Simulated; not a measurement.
# Ba on W(110): change of the work function

How does one ordered layer of Ba (hollow site) change the work function of W(110), and what dipole does each adsorbate carry?

Calculated with an electronic-structure code; plane-wave DFT, PBE, built-in PAW.

**1. The structure**

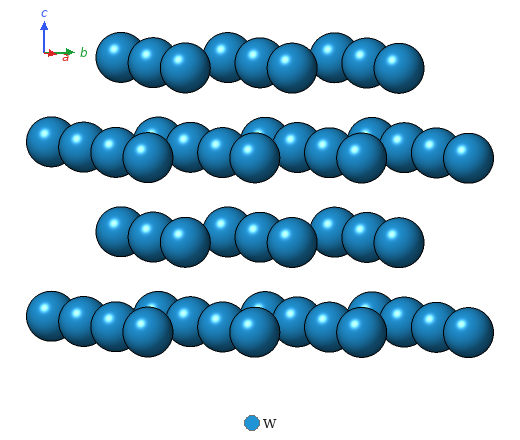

Start, viewed from the side, with the c axis up; tungsten blue. 3×3×1 cells are drawn. Some periodic images of atoms are drawn too.

The cell holds 4 atoms: 4 W. Cell: a = 2.737 Å, b = 2.737 Å, c = 24.703 Å, α = 90.0°, β = 90.0°, γ = 70.5°. Vacuum lies along c.

**2. The clean slab**

The bare slab comes first, as the zero from which every change is counted. The two lowest layers are held at bulk places and the upper ones relax. The dipole correction removes the false field that a one-sided slab makes across the periodic vacuum, so each face gets a flat vacuum level of its own.

The input, input.yaml:

```yaml
crystal:
  lattice:
    - [2.2344574285, -1.58, 0.0]
    - [2.2344574285, 1.58, 0.0]
    - [0.0, 0.0, 24.7033722856]
  atoms:
    - { symbol: W, position: [0.0, 0.0, 0.3643227287] }
    - { symbol: W, position: [0.5, 0.5, 0.4547742429] }
    - { symbol: W, position: [0.0, 0.0, 0.5452257571] }
    - { symbol: W, position: [0.5, 0.5, 0.6356772713] }
kpoints:
  mp_grid: { grid: [12, 12, 1] }
hamiltonian:
  xc: pbe
scf:
  occupations: { method: fermi_dirac, width: 0.1 }
  convergence: { dr2_threshold: 1.0e-08 }
efield:
  axis: 3
  dipole_correction: true
  ramp_position: 0.97
  ramp_width: 0.06
relax:
  f_tol: 0.02
  max_steps: 60
  constraints: [{ sites: [0, 1] }]
output:
  write_potential: true
  write_density: true
  volumetric_format: npy
```

Started as:

```bash
$ dft run input.yaml --threads 4 --pin off --max-ram 6144MiB --backend cpu --events-out ev --progress --plain --runs-dir out
```

Numbers of over 12 decimals in the logs are rounded to 6 here.

The log of the run:

```text
Engine: dft, x86_64-unknown-linux-gnu
Pseudopotentials: kind: paw
Pseudopotential: W, paw, valence charge 14, recommended cutoff 420 eV (normal), W.paw
Functional definition: PBE
  parameter kappa = 0.804
  parameter beta = 0.066725
  exchange = pbe_x(kappa = kappa, mu = beta*pi^2/3)
  correlation = pbe_c(beta = beta)
Crystal: 4 atoms, lattice volume = 174.428 Å³
Basis set: ecut = 420 eV, 3461 PW (Γ), exchange–correlation on 40×40×360 points (8 copies of the dense FFT grid, shifted against one another)
Bands: 34, of which v1, the nominal top of the filled ones, is band 28 counted from 1 (27 counted from 0)
Symmetry: 4 space group operations
k-points: 43 of 144
Non-local potential: W, projectors of the file, l = 0: 3, l = 1: 2, l = 2: 2, l = 3: 1
PAW form: soft (Blöchl's): semilocal exchange-correlation on the pseudo side does not see the compensation charge
PAW one-centre angular grid: W, 590 points (default); XC on 64 Gauss nodes
Initial density: superposition of atomic densities (neutral atoms: chi_scale 0, normalization atom), corrected by the library's trained network
Initial wavefunctions: pseudopotential atomic-orbital guess
Functional: x = pbe(κ = 0.804, μ = 0.219515), c = pbe(β = 0.066725)
SCF iter   1: F=—  HF=-41536.547941 eV  |F-HF|=—  |Δ(HF+E_count)|=         —  Δρ=9.69e-3  dr2=1.99e0  ethr=1.77e-3  p=0.000 e·Å  D=2.38e-13 V/Å  ΔV_dip=-0.00 eV  dr2_dipole=2.75e-7  V_vac-E_F(+/−)=5.06/5.06 eV  ⟨swp⟩=7.9  Hψ=15776  notcnv=0  defer=16
efield: sawtooth ramp at fractional position 0.9700 (set: `efield.ramp_position`, or a place that a band, a saddle search or an elastic batch's reference lends), width 0.0600; the density the first Hamiltonian is built on has a dipole p = 0.000 e·Å; the dipole correction subtracts the counter field D = 2.38e-13 V/Å, which shifts the + side's vacuum level by -0.00 eV against the − side's; the planar-averaged density in the ramp window peaks in size at 1.1e-5 e/Å³
automatic band count: the SCF goes on with 40 bands, as 34 were too few: the levels above may hold too much charge
preconditioner: auto → LDOS  [metal: Δε(μ)=0.044 eV  Ē_g=6.098 eV  σ=0.100 eV  W_gap=0.11  n_scr=16 (ndim 8)  ℏωp=13.8 eV  f_vac=0.562  D(μ)=3.18/eV (n_scr^D=14)  β→1.0]
SCF iter   2: F=—  HF=-41536.463456 eV  |F-HF|=—  |Δ(HF+E_count)|=   8.45e-2  Δρ=3.80e-3  dr2=1.53e-1  ethr=1.77e-3  p=-0.000 e·Å  D=-1.41e-5 V/Å  ΔV_dip=0.00 eV  dr2_dipole=9.42e-8  V_vac-E_F(+/−)=4.91/4.91 eV  ⟨swp⟩=2.0  Hψ=2409  notcnv=0  defer=46
SCF iter   3: F=—  HF=-41536.454054 eV  |F-HF|=—  |Δ(HF+E_count)|=   9.40e-3  Δρ=7.33e-4  dr2=4.77e-3  ethr=2.73e-4  p=-0.000 e·Å  D=-5.84e-6 V/Å  ΔV_dip=0.00 eV  dr2_dipole=2.39e-8  V_vac-E_F(+/−)=4.90/4.90 eV  ⟨swp⟩=1.9  Hψ=2195  notcnv=0  defer=48
SCF iter   4: F=—  HF=-41536.453641 eV  |F-HF|=—  |Δ(HF+E_count)|=   4.13e-4  Δρ=2.26e-4  dr2=2.83e-4  ethr=8.51e-6  p=-0.000 e·Å  D=-2.79e-6 V/Å  ΔV_dip=0.00 eV  dr2_dipole=3.71e-9  V_vac-E_F(+/−)=4.90/4.90 eV  ⟨swp⟩=2.2  Hψ=2210  notcnv=0  defer=48
SCF iter   5: F=—  HF=-41536.453617 eV  |F-HF|=—  |Δ(HF+E_count)|=   2.38e-5  Δρ=8.21e-5  dr2=9.88e-6  ethr=5.05e-7  p=-0.000 e·Å  D=-1.58e-6 V/Å  ΔV_dip=0.00 eV  dr2_dipole=4.48e-10  V_vac-E_F(+/−)=4.90/4.90 eV  ⟨swp⟩=2.8  Hψ=2489  notcnv=0  defer=48
SCF iter   6: F=—  HF=-41536.453677 eV  |F-HF|=—  |Δ(HF+E_count)|=   6.00e-5  Δρ=1.85e-5  dr2=1.78e-6  ethr=1.76e-8  p=-0.000 e·Å  D=-3.86e-7 V/Å  ΔV_dip=0.00 eV  dr2_dipole=5.17e-14  V_vac-E_F(+/−)=4.90/4.90 eV  ⟨swp⟩=3.0  Hψ=2815  notcnv=0  defer=46
SCF iter   7: F=—  HF=-41536.453677 eV  |F-HF|=—  |Δ(HF+E_count)|=   1.78e-7  Δρ=5.89e-6  dr2=9.93e-8  ethr=3.18e-9  p=-0.000 e·Å  D=-9.75e-8 V/Å  ΔV_dip=0.00 eV  dr2_dipole=1.92e-12  V_vac-E_F(+/−)=4.90/4.90 eV  ⟨swp⟩=2.1  Hψ=2213  notcnv=0  defer=46
SCF iter   8: F=—  HF=-41536.453677 eV  |F-HF|=—  |Δ(HF+E_count)|=   1.72e-7  Δρ=2.09e-6  dr2=1.13e-8  ethr=1.79e-11  p=-0.000 e·Å  D=-5.60e-8 V/Å  ΔV_dip=0.00 eV  dr2_dipole=1.48e-14  V_vac-E_F(+/−)=4.90/4.90 eV  ⟨swp⟩=12.3  Hψ=12544  notcnv=0
SCF iter   9: F=-41536.453677 eV  HF=-41536.453677 eV  |F-HF|=3.00e-9  |Δ(HF+E_count)|=   2.44e-9  Δρ=6.34e-7  dr2=1.01e-9  ethr=1.79e-11  p=-0.000 e·Å  D=-1.60e-8 V/Å  ΔV_dip=0.00 eV  dr2_dipole=1.16e-14  V_vac-E_F(+/−)=4.90/4.90 eV  ⟨swp⟩=10.8  Hψ=10718  notcnv=0
SCF 1 converged in 9 iterations: F = -41536.453677 eV  dr2 = 1.01e-9
  greatest PAW one-centre occupation: 1.000 electrons in one spin orbital (limit 2), on the W atom at site 0 (counted from 0), in its partial waves of l = 0
relax step   1: F+E_penalty+E_count = -41536.45367728 eV  Δ(F+E_penalty+E_count) = +0.000e0 eV  max|allowed force component| = 6.535e-1 eV/Å  Δτ_max = 0.0000 Å  (9 SCF iters, accepted)
Bands: 40, of which v1, the nominal top of the filled ones, is band 28 counted from 1 (27 counted from 0)
Initial density: handed on by an earlier stage of this run
Initial wavefunctions: those handed on with the density
iter 1 solved again at ethr=9.58e-4 eV; its pass at ethr=3.10e-3 eV (dr2=5.36e-1 eV) is discarded
SCF iter   1: F=—  HF=-41536.451067 eV  |F-HF|=—  |Δ(HF+E_count)|=         —  Δρ=7.55e-3  dr2=5.51e-1  ethr=9.58e-4  p=-0.000 e·Å  D=-4.98e-7 V/Å  ΔV_dip=0.00 eV  dr2_dipole=8.25e-2  V_vac-E_F(+/−)=4.92/4.92 eV  ⟨swp⟩=1.6  Hψ=6453  notcnv=0  defer=49
efield: sawtooth ramp at fractional position 0.9700 (set: `efield.ramp_position`, or a place that a band, a saddle search or an elastic batch's reference lends), width 0.0600; the density the first Hamiltonian is built on has a dipole p = -0.000 e·Å; the dipole correction subtracts the counter field D = -4.98e-7 V/Å, which shifts the + side's vacuum level by +0.00 eV against the − side's; the planar-averaged density in the ramp window peaks in size at 4.2e-6 e/Å³
preconditioner: auto → LDOS  [metal: Δε(μ)=0.008 eV  Ē_g=6.108 eV  σ=0.100 eV  W_gap=0.02  n_scr=16 (ndim 8)  ℏωp=13.8 eV  f_vac=0.561  D(μ)=3.03/eV (n_scr^D=12)  β→1.0]
SCF iter   2: F=—  HF=-41536.439072 eV  |F-HF|=—  |Δ(HF+E_count)|=   1.20e-2  Δρ=5.12e-3  dr2=1.98e-1  ethr=9.58e-4  p=0.007 e·Å  D=7.37e-3 V/Å  ΔV_dip=-0.18 eV  dr2_dipole=2.51e-3  V_vac-E_F(+/−)=4.72/4.90 eV  ⟨swp⟩=2.7  Hψ=2768  notcnv=0  defer=49
SCF iter   3: F=—  HF=-41536.411549 eV  |F-HF|=—  |Δ(HF+E_count)|=   2.75e-2  Δρ=1.14e-3  dr2=8.39e-3  ethr=3.53e-4  p=0.005 e·Å  D=5.11e-3 V/Å  ΔV_dip=-0.13 eV  dr2_dipole=6.86e-5  V_vac-E_F(+/−)=4.79/4.91 eV  ⟨swp⟩=2.4  Hψ=2949  notcnv=0  defer=49
[...]
SCF iter   4: F=—  HF=-41536.466252 eV  |F-HF|=—  |Δ(HF+E_count)|=   1.01e-3  Δρ=1.79e-4  dr2=1.18e-4  ethr=9.14e-6  p=0.004 e·Å  D=3.68e-3 V/Å  ΔV_dip=-0.09 eV  dr2_dipole=5.74e-7  V_vac-E_F(+/−)=4.81/4.90 eV  ⟨swp⟩=2.5  Hψ=2483  notcnv=0  defer=49
SCF iter   5: F=—  HF=-41536.466260 eV  |F-HF|=—  |Δ(HF+E_count)|=   8.54e-6  Δρ=5.43e-5  dr2=8.97e-6  ethr=2.11e-7  p=0.003 e·Å  D=3.19e-3 V/Å  ΔV_dip=-0.08 eV  dr2_dipole=8.64e-7  V_vac-E_F(+/−)=4.82/4.90 eV  ⟨swp⟩=2.2  Hψ=2723  notcnv=0  defer=49
SCF iter   6: F=—  HF=-41536.466316 eV  |F-HF|=—  |Δ(HF+E_count)|=   5.58e-5  Δρ=1.68e-5  dr2=2.41e-6  ethr=1.60e-8  p=0.003 e·Å  D=2.93e-3 V/Å  ΔV_dip=-0.07 eV  dr2_dipole=2.52e-8  V_vac-E_F(+/−)=4.83/4.90 eV  ⟨swp⟩=2.8  Hψ=3011  notcnv=0  defer=49
SCF iter   7: F=—  HF=-41536.466316 eV  |F-HF|=—  |Δ(HF+E_count)|=   9.85e-8  Δρ=6.68e-6  dr2=1.22e-7  ethr=4.30e-9  p=0.003 e·Å  D=2.81e-3 V/Å  ΔV_dip=-0.07 eV  dr2_dipole=1.60e-9  V_vac-E_F(+/−)=4.83/4.90 eV  ⟨swp⟩=2.0  Hψ=2145  notcnv=0  defer=49
SCF iter   8: F=—  HF=-41536.466316 eV  |F-HF|=—  |Δ(HF+E_count)|=   1.35e-7  Δρ=2.67e-6  dr2=2.97e-8  ethr=2.18e-10  p=0.003 e·Å  D=2.77e-3 V/Å  ΔV_dip=-0.07 eV  dr2_dipole=8.08e-10  V_vac-E_F(+/−)=4.83/4.90 eV  ⟨swp⟩=3.0  Hψ=3072  notcnv=0  defer=49
SCF iter   9: F=-41536.466316 eV  HF=-41536.466316 eV  |F-HF|=3.73e-9  |Δ(HF+E_count)|=   1.99e-8  Δρ=7.35e-7  dr2=1.32e-9  ethr=1.79e-11  p=0.003 e·Å  D=2.76e-3 V/Å  ΔV_dip=-0.07 eV  dr2_dipole=4.18e-13  V_vac-E_F(+/−)=4.83/4.90 eV  ⟨swp⟩=11.1  Hψ=11208  notcnv=0
SCF 3 converged in 9 iterations: F = -41536.466316 eV  dr2 = 1.32e-9
relax step   3: F+E_penalty+E_count = -41536.46631624 eV  Δ(F+E_penalty+E_count) = -1.264e-2 eV  max|allowed force component| = 9.000e-2 eV/Å  Δτ_max = 0.0345 Å  (9 SCF iters, accepted)
SCF iter   1: F=—  HF=-41536.467010 eV  |F-HF|=—  |Δ(HF+E_count)|=         —  Δρ=7.95e-4  dr2=4.51e-3  ethr=1.73e-4  p=0.003 e·Å  D=2.76e-3 V/Å  ΔV_dip=-0.07 eV  dr2_dipole=5.29e-4  V_vac-E_F(+/−)=4.83/4.90 eV  ⟨swp⟩=2.1  Hψ=2956  notcnv=0  defer=49
efield: sawtooth ramp at fractional position 0.9700 (set: `efield.ramp_position`, or a place that a band, a saddle search or an elastic batch's reference lends), width 0.0600; the density the first Hamiltonian is built on has a dipole p = 0.003 e·Å; the dipole correction subtracts the counter field D = 2.76e-3 V/Å, which shifts the + side's vacuum level by -0.07 eV against the − side's; the planar-averaged density in the ramp window peaks in size at 2.5e-6 e/Å³
preconditioner: auto → LDOS  [metal: Δε(μ)=0.042 eV  Ē_g=6.069 eV  σ=0.100 eV  W_gap=0.10  n_scr=16 (ndim 8)  ℏωp=13.8 eV  f_vac=0.561  D(μ)=3.08/eV (n_scr^D=14)  β→1.0]
SCF iter   2: F=—  HF=-41536.466781 eV  |F-HF|=—  |Δ(HF+E_count)|=   2.30e-4  Δρ=3.58e-4  dr2=1.22e-3  ethr=8.05e-6  p=0.002 e·Å  D=2.05e-3 V/Å  ΔV_dip=-0.05 eV  dr2_dipole=4.65e-5  V_vac-E_F(+/−)=4.85/4.90 eV  ⟨swp⟩=2.0  Hψ=2582  notcnv=0  defer=49
SCF iter   3: F=—  HF=-41536.466700 eV  |F-HF|=—  |Δ(HF+E_count)|=   8.13e-5  Δρ=1.37e-4  dr2=1.44e-4  ethr=2.17e-6  p=0.002 e·Å  D=2.31e-3 V/Å  ΔV_dip=-0.06 eV  dr2_dipole=1.26e-5  V_vac-E_F(+/−)=4.84/4.90 eV  ⟨swp⟩=2.0  Hψ=2277  notcnv=0  defer=49
SCF iter   4: F=—  HF=-41536.466669 eV  |F-HF|=—  |Δ(HF+E_count)|=   3.04e-5  Δρ=3.26e-5  dr2=6.82e-6  ethr=2.57e-7  p=0.002 e·Å  D=2.20e-3 V/Å  ΔV_dip=-0.05 eV  dr2_dipole=8.22e-7  V_vac-E_F(+/−)=4.84/4.90 eV  ⟨swp⟩=3.4  Hψ=3097  notcnv=0  defer=49
SCF iter   5: F=—  HF=-41536.466723 eV  |F-HF|=—  |Δ(HF+E_count)|=   5.37e-5  Δρ=1.10e-5  dr2=2.53e-7  ethr=1.22e-8  p=0.002 e·Å  D=2.19e-3 V/Å  ΔV_dip=-0.05 eV  dr2_dipole=5.28e-9  V_vac-E_F(+/−)=4.84/4.90 eV  ⟨swp⟩=2.5  Hψ=2375  notcnv=0  defer=49
SCF iter   6: F=—  HF=-41536.466723 eV  |F-HF|=—  |Δ(HF+E_count)|=   2.64e-7  Δρ=4.54e-6  dr2=3.52e-8  ethr=4.51e-10  p=0.002 e·Å  D=2.20e-3 V/Å  ΔV_dip=-0.05 eV  dr2_dipole=1.83e-10  V_vac-E_F(+/−)=4.84/4.90 eV  ⟨swp⟩=2.8  Hψ=3014  notcnv=0  defer=49
SCF iter   7: F=-41536.466723 eV  HF=-41536.466723 eV  |F-HF|=5.60e-9  |Δ(HF+E_count)|=   7.89e-8  Δρ=1.73e-6  dr2=9.41e-9  ethr=1.79e-11  p=0.002 e·Å  D=2.20e-3 V/Å  ΔV_dip=-0.05 eV  dr2_dipole=2.55e-12  V_vac-E_F(+/−)=4.84/4.90 eV  ⟨swp⟩=11.5  Hψ=11424  notcnv=0
SCF 4 converged in 7 iterations: F = -41536.466723 eV  dr2 = 9.41e-9
relax step   4: F+E_penalty+E_count = -41536.46672319 eV  Δ(F+E_penalty+E_count) = -4.069e-4 eV  max|allowed force component| = 1.129e-2 eV/Å  Δτ_max = 0.0139 Å  (7 SCF iters, accepted)
NSCF: frozen V_eff on 43 k-points
the band table was solved once a step of the walk had ended and its energy, with any forces and stress, was formed, with the checks that follow a solve (9073 applications of the Hamiltonian). They found nothing against the state; the energy, forces and stress were not computed again (output.eigenvalues in the input reference)
WARN: The output density's exchange-correlation potential varies sharply where the density is thin. Do not read a vacuum level from v_tot or v_xc, or from such a field of the output density. On a cell that repeats whose density bears no net charge and no dipole along the vacuum's axis use v_es (v_loc + v_h of the components); under efield.dipole_correction with no amplitude use v_es + v_field, which holds any externa [...]
SCF converged after 7 iterations
Free energy (F): -41536.466723 eV
Harris-Foulkes:  -41536.466723 eV  (|F-HF|=5.60e-9)
Internal energy: -41536.366955 eV  (E = F + TS)
E sigma→0 (E₀):  -41536.416839 eV
Entropy (-TS):   -0.099768 eV (-24.942 meV/atom)
Fermi energy:    5.203880 eV
Dipole field:    D = 0.002196 V/Å  (p = 0.002117 e·Å, saw-weighted, corrected)
Work function:   Φ+ = 4.8447 eV   Φ− = 4.8989 eV
Levels:          The Fermi level and band energies are counted from a zero that moves with the ramp; work functions are not
--- Per-component energies (eV) ---
  E_band       = -1291.057249
  E_kinetic    = 1792.505388
  E_local      = -71121.558110  (includes V_loc(G=0)·N_el)
  E_nonlocal   = 4.576205
  E_hartree    = 34741.224888
  E_xc         = -1063.352008
  E_vxc        = -949.335307  (∫ρ·V_xc dr)
  E_paw        = -34249.938996  (= ΣΔE_a)
  E_vpaw       = -499.704010  (= ΣTr[D̂ρ^β])
  E_aug_tail   = -0.000235  (compensation charges beyond the density's cutoff)
  E_efield     = 0.000002  (sawtooth field / dipole correction)
  E_vefield    = -0.001024  (∫n·V_field dr)
  E_ewald      = 28360.175909
  E_smearing   = -0.099768  (= −TS)
  E_closure    = 0.000000  (closes the sum)
  Σ components = -41536.466723   (vs F -41536.466723, Δ=0.00e0)
--- Forces (eV/Å), atoms counted from 1 ---
  atom   1  W      0.00000000     0.00000000     0.36117698
  atom   2  W      0.00000000    -0.00000000    -0.34159736
  atom   3  W      0.00000000    -0.00000000    -0.00830033
  atom   4  W      0.00000000    -0.00000000    -0.01129436
  max |Σ_I F_I| component: 1.51e-5 eV/Å
--- Band table (eV; the first three rows and the last of 43) ---
  k-point 0: bands = [... 24 lower, 3.7540, 3.7892, 3.9762, 4.5401, 4.8127, 5.7605, 6.0199, 6.9297, ... 8 higher]
  k-point 1: bands = [... 24 lower, 3.5720, 3.7614, 4.1231, 4.4811, 4.8136, 5.3411, 6.2452, 6.7515, ... 8 higher]
  k-point 2: bands = [... 24 lower, 3.3977, 3.5331, 3.9616, 4.3822, 4.9156, 5.2947, 6.6226, 6.6532, ... 8 higher]
  k-point 42: bands = [... 24 lower, 3.7933, 5.7375, 5.8442, 6.2645, 6.3571, 6.8712, 7.2505, 8.8378, ... 8 higher]
--- Relaxed structure (4 steps of the walk, 3 accepted, 0 SCFs on fresh bases) ---
  F+E_penalty+E_count = -41536.46672319 eV   max|allowed force component| = 1.129e-2 eV/Å
  atoms:
    - { symbol: W, position: [0.0, 0.0, 0.3643227287] }
    - { symbol: W, position: [0.5, 0.5, 0.4547742429] }
    - { symbol: W, position: [-6.653930877778686e-19, 6.653930877778686e-19, 0.546759] }
    - { symbol: W, position: [0.5, 0.5, 0.635499] }
```

Elapsed: 22 s, on 4 threads of Intel Xeon Platinum 8375C at 2.90GHz (Ice Lake), shared host; peak memory 0.65 GiB; 81 s of CPU time.

Relaxation path:

| step | energy less that of the first step (eV) | largest force component (eV/Å) |
| --- | --- | --- |
| 1 | 0.0000 | 0.6535 |
| 2 | 0.0440 | 1.3654 |
| 3 | -0.0126 | 0.0900 |
| 4 | -0.0130 | 0.0113 |

Relaxation step 2 was tried and not accepted.

The run keeps the 4 symmetry operations that it works with, so distortions that break them were not tested.

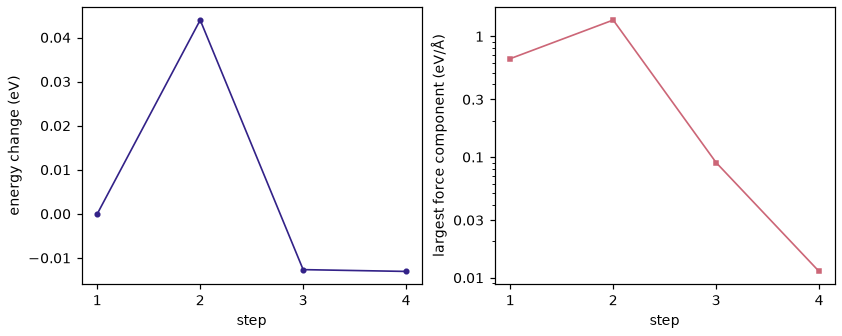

Energy and largest force along the relaxation.

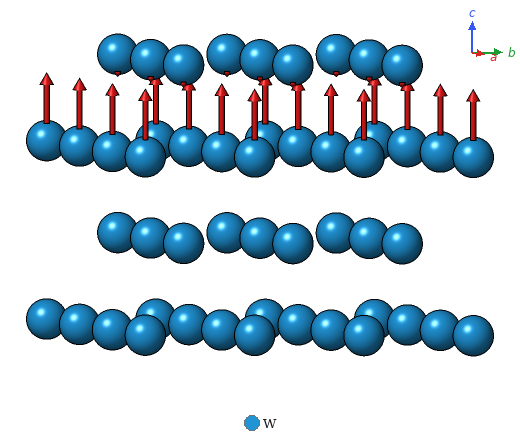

Displacements in the relaxation, exaggerated; the longest in the cell stands for 0.04 Å. 3×3×1 cells are drawn. Some periodic images of atoms are drawn too.

The atoms that moved most (Å):

| atom | dx | dy | dz | length |
| --- | --- | --- | --- | --- |
| W3 | 0.000 | 0.000 | 0.038 | 0.038 |

Numbers from this step:

```yaml
energy_at_zero_smearing: -41536.4168 eV
work_function_upper_face: 4.845 eV
work_function_lower_face: 4.899 eV
dipole_along_the_normal: 0.002117 e·Å
step_between_the_vacuum_levels: -0.05426 eV
```

Running mean over 2.234 Å of the planar mean; the ramp of the sawtooth is left out. Electron's electrostatic potential energy less the Fermi level against z:

| z (Å) | electron's electrostatic potential energy less the Fermi level (eV) |
| --- | --- |
| 4 | 4.90 |
| 5 | 4.89 |
| 6 | 4.75 |
| 7 | 3.30 |
| 8 | -5.75 |
| 9 | -12.2 |
| 10 | -12.6 |
| 11 | -12.7 |
| 12 | -12.5 |
| 13 | -12.6 |
| 14 | -13.0 |
| 15 | -12.9 |
| 16 | -11.5 |
| 17 | -2.27 |
| 18 | 4.06 |
| 19 | 4.78 |
| 20 | 4.84 |
| 21 | 4.84 |

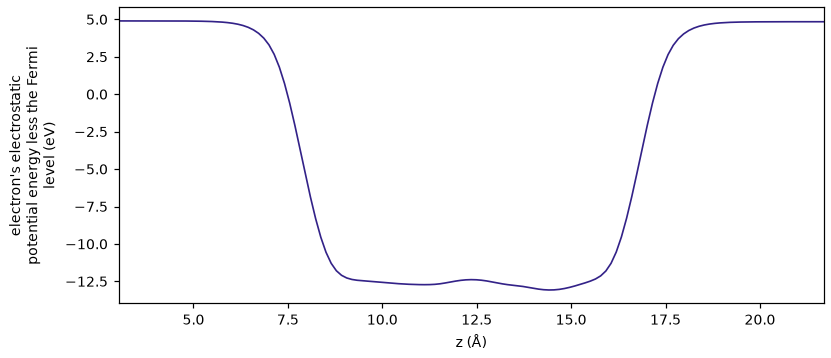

Electron's electrostatic potential energy less the Fermi level, plotted against z.

The relaxation took 4 steps and lowered the energy by 0.013 eV; the largest force on the free atoms ends at 0.011 eV/Å.

The work function of the upper face is 4.84 eV.

(Part 1 of 3 ends here.)

[Logs are printed without paths, hosts, clocks, repeated set-up lines and the standing remarks that a program may print on its own settings, such as how far it seeks lower states.]

[Hosts, paths, dates, database ids (printed as entryN), source tags and the programs' standing remarks are cut or masked in the printed files.]

[Maps of the electrostatic potential energy from the program leave out the sawtooth potential of an applied field or a dipole correction, so their vacuum need not be flat; planar profiles and work functions include it.]
